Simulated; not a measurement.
# Quasiparticle gap of CdF2 (fluorite (111) film, 1 layers), part 2 of 2

How far does one-shot GW move the LDA gap of CdF2 (fluorite (111) film, 1 layers)?

LDA, then G0W0 on it, plane waves, PAW. Known limits of the many-body steps: finite bands, screening cutoff and k mesh; no spin-orbit coupling in G0W0; d shells not analysed; screening cutoff under 40 eV in some runs.

So far. Step 3 (Bands along the symmetry lines): Over mesh and path the gap is 3.245 eV, from k = (0.500, 0.000, 0.000) to k = Γ. The least direct gap found is 3.557 eV, at k = Γ. The program's warnings for this run: xc potential rough in thin density.

## (4) G0W0 on the 6×6×1 mesh

G0W0 replaces the xc potential by a self-energy built once from the orbitals of the start. Levels are corrected in the window of bands that the input names, at points of the mesh.

This step: G0W0 on LDA, plane waves, PAW.

input.yaml reads:

```yaml
crystal:
  lattice:
    - [3.809891337, 0.0, 0.0]
    - [-1.9049456685, 3.2994626835, 0.0]
    - [0.0, 0.0, 26.1]
  atoms:
    - { symbol: F, position: [0.6666666667, 0.3333333333, 0.4722661405] }
    - { symbol: Cd, position: [0.0, 0.0, 0.5] }
    - { symbol: F, position: [0.3333333333, 0.6666666667, 0.5277338595] }
  periodic: [true, true, false]
kpoints:
  mp_grid: { grid: [6, 6, 1] }
hamiltonian:
  xc: lda
scf:
  occupations: { method: fixed }
  convergence: { dr2_threshold: 1.0e-10 }
gw:
  n_empty_bands: 390
  ecut_chi: 65.0
  qp_bands: [v2, c2]
  qp_kpoints: band_edges
  screening: { model: contour_deformation }
```

On the command line:

```console
dft run input.yaml --threads 8 --pin off --max-ram 17510MiB --backend cpu --events-out ev --progress --plain --runs-dir out
```

Numbers of over 12 decimals in the logs are rounded to 6 here.

Log:

```text
[...]
Crystal: 3 atoms, lattice volume = 328.093 Å³
Basis set: ecut = 420 eV, 6411 PW (Γ)
Bands: 21, of which v1, the nominal top of the filled ones, is band 17 counted from 1 (16 counted from 0)
Symmetry: 12 space group operations
[...]
k-points: 7 of 36
[...]
SCF iter   1: F=—  HF=-9705.446173 eV  |F-HF|=—  |Δ(HF+E_count)|=         —  Δρ=7.75e-3  dr2=1.47e-1  ethr=1.77e-3  ⟨swp⟩=6.3  Hψ=715  notcnv=0  defer=12
[...]
SCF iter   8: F=-9705.403525 eV  HF=-9705.403525 eV  |F-HF|=1.04e-10  |Δ(HF+E_count)|=   8.49e-9  Δρ=1.47e-7  dr2=8.37e-11  ethr=1.00e-12  ⟨swp⟩=13.7  Hψ=982  notcnv=0
SCF 1 converged in 8 iterations: F = -9705.403525 eV  dr2 = 8.37e-11
[...]
G₀W₀ screening: q 1/7
[... further progress lines ...]
SCF converged after 8 iterations
Free energy (F): -9705.403525 eV
[...]
Internal energy: -9705.403525 eV  (E = F + TS)
E sigma→0 (E₀):  -9705.403525 eV
Fermi energy:    -8.248549 eV
[...]
--- Band table (eV; the first three rows and the last of 7) ---
  k-point 0: bands = [... 13 lower, -9.3791, -9.2025, -8.5599, -8.5599, -5.0033, -1.5644 (-1.5644°), -0.0039, 0.2582]
  k-point 1: bands = [... 13 lower, -9.4031, -9.0677, -8.5950, -8.4601, -4.3046, -1.2501 (-1.2501°), 0.3536, 0.6369]
  k-point 2: bands = [... 13 lower, -9.9608, -8.8172, -8.7526, -8.3121, -2.8591, -0.4072 (-0.4072°), 1.1889, 1.7500]
  k-point 6: bands = [... 13 lower, -10.1297, -9.2934, -8.5333, -8.5333, -1.6811, 0.8054, 2.2569, 2.2569]
  ° read free of the cell's end (the report's vacuum.weakly_bound_levels)
--- G₀W₀: contour deformation, 6 samples at zero and on the imaginary axis and 3 off it, 36 q-points, 390 empty bands' worth ---
  eigenvalues of the whole cell's RPA ε∞ on this k-mesh (on a slab, of 1 + 4πα/V) = 1.0758, 1.2887, 1.2887; static W/v taken at q = 0 is 0.857000
  gw.qp_kpoints: band_edges: 7 of 7 stored k-points solved, in 1 pass; an edge of the gap read off the rows below is read off those points alone
  `?` marks the rows in doubt; gw_qp.tsv's column doubts and the gw_qp event give each row's grounds
    ik  band        ε_KS         Σx   Σc(E_QP)       V_xc       Z   E_QP_lin       E_QP  E_QP is
     0    16     -8.5599   -34.0370     5.2003   -27.0065  0.7660   -10.4739   -10.3901  root
     0    17     -8.5599   -34.0370     5.2003   -27.0065  0.7660   -10.4739   -10.3901  root
     0    18     -5.0033    -8.9825    -2.7256   -13.6099  0.8604    -3.0599    -3.1015  root
     0    19     -1.5644    -4.7367    -1.9454    -8.1736  0.8775    -0.0429    -0.0729  root
     1    16     -8.5950   -32.8156     5.3667   -25.6597  0.7564   -10.4683   -10.3841  root
     1    17     -8.4601   -33.4297     5.2088   -26.4448  0.7633   -10.3130   -10.2362  root
     1    18     -4.3046   -10.0169    -2.6587   -14.6597  0.8509    -2.2681    -2.3204  root
     1    19     -1.2501    -4.5512    -2.0354    -8.1017  0.8746     0.2919     0.2650  root
     2    16     -8.7526   -31.5320     5.7220   -24.0139  0.7415   -10.6460   -10.5487  root
     2    17     -8.3121   -33.1135     5.2082   -26.1658  0.7625   -10.1229   -10.0516  root
     2    18     -2.8591   -11.2196    -2.8693   -16.2704  0.8327    -0.5845    -0.6776  root
     2    19     -0.4072    -4.1671    -2.3674    -8.1358  0.8665     1.2314     1.1941  root
     3    16     -8.6992   -31.7376     5.8581   -24.0011  0.7412   -10.6877   -10.5776  root ?
     3    17     -8.2485   -33.1003     5.2060   -26.1616  0.7628   -10.0510    -9.9813  root
     3    18     -1.9364   -12.0976    -3.2013   -17.6733  0.8170     0.5625     0.4379  root ?
     3    19      0.2701    -4.0801    -2.9365    -8.7816  0.8534     2.0900     2.0351  root
     4    16     -8.7144   -32.0059     5.4683   -24.7929  0.7490   -10.5432   -10.4591  root
     4    17     -8.4480   -32.6312     5.3508   -25.4832  0.7577   -10.3283   -10.2452  root
     4    18     -3.2524   -10.9941    -2.7748   -15.8864  0.8377    -1.0489    -1.1349  root
     4    19     -0.6535    -4.2971    -2.2272    -8.0907  0.8703     0.9454     0.9128  root
     5    16     -8.6774   -31.6248     5.8241   -23.9439  0.7415   -10.6399   -10.5342  root ?
     5    17     -8.4086   -32.4131     5.4074   -25.2219  0.7554   -10.2744   -10.1924  root
     5    18     -2.0520   -11.8202    -3.1514   -17.3060  0.8197     0.4022     0.2824  root ?
     5    19      0.2924    -4.2329    -2.6936    -8.6353  0.8581     2.0596     2.0011  root
     6    16     -8.5333   -31.9017     5.7005   -24.3732  0.7460   -10.4567   -10.3613  root
     6    17     -8.5333   -31.9017     5.7005   -24.3732  0.7460   -10.4567   -10.3613  root
     6    18     -1.6811   -11.9597    -3.3481   -17.7119  0.8142     0.8686     0.7229  root ?
     6    19      0.8054    -4.5891    -2.9629    -9.3699  0.8357     2.6691     2.6233  root
```

Wall time 63 s (8 threads of Arm Neoverse V1, shared host); peak memory 3.4 GiB.

This step gave:

```yaml
bands_summed: 407
plane_waves_in_the_screening_matrix: 425
q_points_in_the_mesh: 36
g0w0_gap_over_the_corrected_points: 6.880 eV
k_of_the_valence_top: 0, -0.5, 0
k_of_the_conduction_bottom: 0, 0, 0
starting_gap_on_the_mesh: 3.245 eV
z_at_the_valence_top: 0.7628
z_at_the_conduction_bottom: 0.8604
least_direct_g0w0_gap_over_the_corrected_points: 7.289 eV
```

Over all 7 irreducible mesh points the G0W0 gap is 6.880 eV, from k = (0.000, -0.500, 0.000) to k = Γ. The LDA gap of this run on the mesh is 3.245 eV. The two states that bound the G0W0 gap lie that far apart at the start, so the correction of the gap is 6.880 − 3.245 = +3.635 eV. The program marks 5 of the 28 corrected levels as in doubt (energies apart), neither edge state among them.

Labels follow the order of the start: v1 is the top filled band, c1 the lowest empty one; levels that stay degenerate share a row, the window can cut a multiplet, doubted levels are not marked in this list, bands outside the window were not corrected, and the list may be a part of the corrected levels. Levels before and after the correction, in eV, zero at the valence-band top of each column:

|  | conduction bottom | valence top |
| --- | --- | --- |
| Kohn-Sham | 3.25 | 0.00 |
| G0W0 | 6.88 | 0.00 |

|  | level | occupation | energy (eV) |
| --- | --- | --- | --- |
| Kohn-Sham | Γ v2-v1 | 2 | -0.311 |
| Kohn-Sham | Γ c1 | 0 | 3.245 |
| Kohn-Sham | Γ c2 | 0 | 6.684 |
| Kohn-Sham | (0 -0.5 0) v2 | 2 | -0.451 |
| Kohn-Sham | (0 -0.5 0) v1 | 2 | 0.000 |
| Kohn-Sham | (0 -0.5 0) c1 | 0 | 6.312 |
| Kohn-Sham | (0 -0.5 0) c2 | 0 | 8.519 |
| G0W0 | Γ v2-v1 | 2 | -0.409 |
| G0W0 | Γ c1 | 0 | 6.880 |
| G0W0 | Γ c2 | 0 | 9.908 |
| G0W0 | (0 -0.5 0) v2 | 2 | -0.596 |
| G0W0 | (0 -0.5 0) v1 | 2 | 0.000 |
| G0W0 | (0 -0.5 0) c1 | 0 | 10.419 |
| G0W0 | (0 -0.5 0) c2 | 0 | 12.016 |

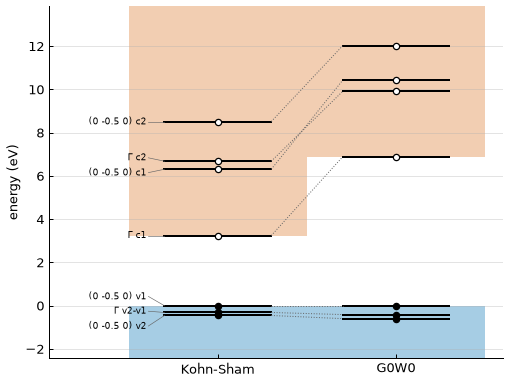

Levels before and after the correction. Shaded: valence and conduction bands. Filled marks are occupied levels, open marks empty ones.

The parts of the quasiparticle energy for the two states that bound the G0W0 gap, in eV on the run's own scale (QP = start + Σx + Σc − Vxc, with Σc at the quasiparticle energy):

| edge | k | band | start | Σx | Σc | Vxc | Z | QP |
| --- | --- | --- | --- | --- | --- | --- | --- | --- |
| valence top | (0.000, -0.500, 0.000) | 17 | −8.248 | −33.100 | 5.206 | −26.162 | 0.763 | −9.981 |
| conduction bottom | Γ | 18 | −5.003 | −8.982 | −2.726 | −13.610 | 0.860 | −3.102 |

## (5) Spin-orbit coupling

This run has two-component orbitals with spin-orbit coupling.

This step: DFT, LDA with spin-orbit coupling, plane waves, PAW.

input.yaml, the sections that differ from step 4:

```yaml
kpoints:
  mp_grid: { grid: [6, 6, 1] }
  band_path:
    path: [[0.0, 0.0, 0.0], [0.5, 0.0, 0.0], [0.3333333333, 0.3333333333, 0.0]]
    npoints: 1
scf:
  occupations: { method: fixed }
  n_extra_bands: 10
magnetization:
  noncollinear: true
  spin_orbit: true
output:
  eigenvalues: true
  forces: true
  stress: true
# crystal, hamiltonian: as in step 4
# gw: removed
```

Log:

```text
[...]
non-collinear run that drives no moment, with spin-orbit: no starting moment large enough to seed its density (crystal.atoms[].spin), no starting occupations that ask for one, no magnetisation constraint and no magnetic field, so the semilocal B_xc is pinned to zero
Crystal: 3 atoms, lattice volume = 328.093 Å³
Basis set: ecut = 420 eV, 6411 PW (Γ)
Bands: 44, of which v1, the nominal top of the filled ones, is band 34 counted from 1 (33 counted from 0)
Symmetry: 12 space group operations + 12 with time reversal
[...]
k-points: 7 of 36
Projection manifold: j_resolved (fully-relativistic pseudo-atomic orbitals)
[...]
SCF iter   1: F=—  HF=-9709.861434 eV  |F-HF|=—  |Δ(HF+E_count)|=         —  Δρ=3.93e-2  dr2=5.65e0  dr2_m=0.00e0 (ungated)  ethr=3.10e-3  |M|=0.00e0 ∫|m|=0.00e0 μB  |m|>n=0.0e0 m-floor=0.0e0 τ_xc=0.0e0  β_m=0.30  ⟨swp⟩=10.6  Hψ=763  notcnv=0  defer=42
[...]
SCF iter   8: F=-9708.002861 eV  HF=-9708.002861 eV  |F-HF|=1.90e-9  |Δ(HF+E_count)|=   5.85e-9  Δρ=1.56e-6  dr2=7.51e-9  dr2_m=0.00e0 (ungated)  ethr=2.94e-10  |M|=0.00e0 ∫|m|=0.00e0 μB  |m|>n=0.0e0 m-floor=0.0e0 τ_xc=0.0e0  ⟨swp⟩=32.9  Hψ=1582  notcnv=0
SCF 1 converged in 8 iterations: F = -9708.002861 eV  dr2 = 7.51e-9
[...]
SCF converged after 8 iterations
Magnetization: |M| = 0.0000 μB,  M = (+0.0000, +0.0000, +0.0000) μB
Absolute magnetization: 0.0000 μB (∫|m|)
  site 0: m = (+0.0000, +0.0000, +0.0000) μB, |m| = 0.0000 μB  (R = 0.96 Å)
  site 1: m = (+0.0000, +0.0000, +0.0000) μB, |m| = 0.0000 μB  (R = 0.96 Å)
  site 2: m = (+0.0000, +0.0000, +0.0000) μB, |m| = 0.0000 μB  (R = 0.96 Å)
Free energy (F): -9708.002861 eV
[...]
Internal energy: -9708.002861 eV  (E = F + TS)
E sigma→0 (E₀):  -9708.002861 eV
Fermi energy:    -8.244088 eV
[...]
--- Forces (eV/Å), atoms counted from 1 ---
  atom   1  F      0.00000000    -0.00000000     0.00187245
  atom   2  Cd     0.00000000     0.00000000     0.00000000
  atom   3  F     -0.00000000     0.00000000    -0.00187245
  max |Σ_I F_I| component: 2.17e-19 eV/Å
--- 2D stress c σ (N/m, compression-positive) ---
       -5.580170       0.000000       0.000000
        0.000000      -5.580170       0.000000
        0.000000       0.000000       0.000000
  P = ½ c Tr σ = -5.5802 N/m
--- Band table (eV; the first three rows and the last of 7) ---
  k-point 0: bands = [... 30 lower, -8.6073, -8.6073, -8.5002, -8.5002, -5.0033, -5.0033, -1.5714 (-1.5714°), -1.5714 (-1.5714°), ... 6 higher]
  k-point 1: bands = [... 30 lower, -8.5988, -8.5988, -8.4476, -8.4476, -4.3051, -4.3051, -1.2575 (-1.2574°), -1.2575 (-1.2574°), ... 6 higher]
  k-point 2: bands = [... 30 lower, -8.7534, -8.7534, -8.3073, -8.3073, -2.8600, -2.8600, -0.4175 (-0.4175°), -0.4175 (-0.4175°), ... 6 higher]
  k-point 6: bands = [... 30 lower, -8.5547, -8.5547, -8.5121, -8.5121, -1.6812, -1.6812, 0.7841, 0.7841, ... 6 higher]
  ° read free of the cell's end (the report's vacuum.weakly_bound_levels)
```

Run time: 4.9 s. Hardware: 8 threads; peak memory 1.4 GiB; 34 s of CPU time.

This step gave:

```yaml
gap: 3.241 eV
valence_top_at: M
conduction_bottom_at: Γ
least_direct_gap: 3.497 eV
cell_height: 26.10 Å
thickness_between_outer_atoms: 1.448 Å
ionisation_potential_top_face: 8.244 eV
electron_affinity_top_face: 5.003 eV
```

Over mesh and listed points the gap is 3.241 eV, from k = (0.500, 0.000, 0.000) to k = Γ. The least direct gap found is 3.497 eV, at k = Γ. LDA+SOC against LDA: 3.241 − 3.245 = −0.004 eV, with the same mesh, set of files (read in its fully relativistic form for the spin-orbit run) and cutoff, and both edges at the same k points. The spin-orbit run sees mesh and listed points alone, so its gap is an upper bound: the coupling can move an edge off these points, and the change over the zone, its sign included where it is small, is not known.

## (6) Side by side

Each gap is the least one over the points named; times are wall times on shared hosts, not benchmarks. A G0W0 time includes the run's own self-consistent start. Runs with listed points see these and the mesh alone, so an edge that moves elsewhere is missed. Rows marked * are further runs, not shown as steps, whose inputs differ from the G0W0 step on the same start in the columns given; solver thresholds can differ too. Rows marked ? have an edge level that the program doubts. Symmetry makes (0.500, 0.000, 0.000) and (0.000, -0.500, 0.000) one point.

| level | mesh | files, cutoff | bands summed, screening | points | gap (eV) | valence top | conduction bottom | least direct gap (eV) | time |
| --- | --- | --- | --- | --- | --- | --- | --- | --- | --- |
| LDA | 6×6×1 | soft_2 PAW, 420 eV | - | mesh and path | 3.245 | (0.500, 0.000, 0.000) | Γ | 3.557 | 1.4 s |
| LDA+SOC | 6×6×1 | soft_2 PAW, 420 eV | - | mesh and listed points | 3.241 | (0.500, 0.000, 0.000) | Γ | 3.497 | 4.9 s |
| G0W0@LDA*? | 6×6×1 | soft_2 PAW, 420 eV | 177, 36 eV | all 7 irreducible mesh points | 7.461 | (0.000, -0.500, 0.000) | Γ | 7.830 | 15 s |
| G0W0@LDA | 6×6×1 | soft_2 PAW, 420 eV | 407, 65 eV | all 7 irreducible mesh points | 6.880 | (0.000, -0.500, 0.000) | Γ | 7.289 | 63 s |

## (7) What came out

| Item | Value |
| --- | --- |
| LDA gap over mesh and path | 3.245 eV, from k = (0.500, 0.000, 0.000) to k = Γ |
| G0W0@LDA gap over all 7 irreducible mesh points | 6.880 eV, from k = (0.000, -0.500, 0.000) to k = Γ |
| LDA+SOC gap over mesh and listed points | 3.241 eV |
| GW settings | 6×6×1 mesh, 390 empty bands, screening to 65 eV |
| known limits | finite bands, screening cutoff and k mesh; no spin-orbit coupling in G0W0; d shells not analysed; screening cutoff under 40 eV in some runs |

In words: Over all 7 irreducible mesh points the G0W0 gap is 6.880 eV, from k = (0.000, -0.500, 0.000) to k = Γ. The LDA gap of this run on the mesh is 3.245 eV. The two states that bound the G0W0 gap lie that far apart at the start, so the correction of the gap is 6.880 − 3.245 = +3.635 eV. The valence state moves by −9.981 − (−8.248) = −1.733 eV and the conduction state by −3.102 − (−5.003) = +1.901 eV, on the run's own scale; how far single levels stand from their limit in bands is not shown. Both edges that LDA shows over mesh and path lie at k points where levels were corrected. Levels at other points were not corrected, so a lower G0W0 gap elsewhere in the zone is not ruled out. From 177 bands and 36 eV to 407 bands and 65 eV the gap moves by 6.880 − 7.461 = −0.581 eV; bands and screening cutoff rise together, so their parts are not told apart. Two runs can't test a law of convergence, so the limit is not known. LDA+SOC against LDA: 3.241 − 3.245 = −0.004 eV, with the same mesh, set of files (read in its fully relativistic form for the spin-orbit run) and cutoff, and both edges at the same k points. The spin-orbit run sees mesh and listed points alone, so its gap is an upper bound: the coupling can move an edge off these points, and the change over the zone, its sign included where it is small, is not known. What spin-orbit coupling does to the G0W0 levels was not computed, so no sum with the G0W0 gap is formed. For the G0W0 step: the program marks 5 of the 28 corrected levels as in doubt (energies apart), neither edge state among them. The G0W0 runs are scalar-relativistic. One-shot GW is known to converge slowly in bands for compounds with shallow d shells. The cell holds Cd; the filling of the d shell and its place against the gap were not analysed here. No pair of G0W0 runs that differ in the mesh alone is shown (6×6×1 is a supercell whose nearest images lie 23 Å apart), so the error from the mesh is not known here. G0W0 is shown with one set of atomic data (soft_2 PAW), so the error from the files is not known here. A screening cutoff under 40 eV is crude: G0W0@LDA with 177 bands at 36 eV.

[Paths, hosts, dates, memory and timing lines, banners, echoed tables and standing remarks are left out of the program output.]

[Logs are printed without paths, hosts, clocks, repeated set-up lines and the standing remarks that a program may print on its own settings, such as how far it seeks lower states.]

[Runs of the session that timed out or met a known fault of the program may be left out.]

[Cells called generated may have been cut or substituted from an entry of the Crystallography Open Database or the Materials Project.]

[Hosts, paths, dates, database ids (printed as entryN), source tags and the programs' standing remarks are cut or masked in the printed files.]
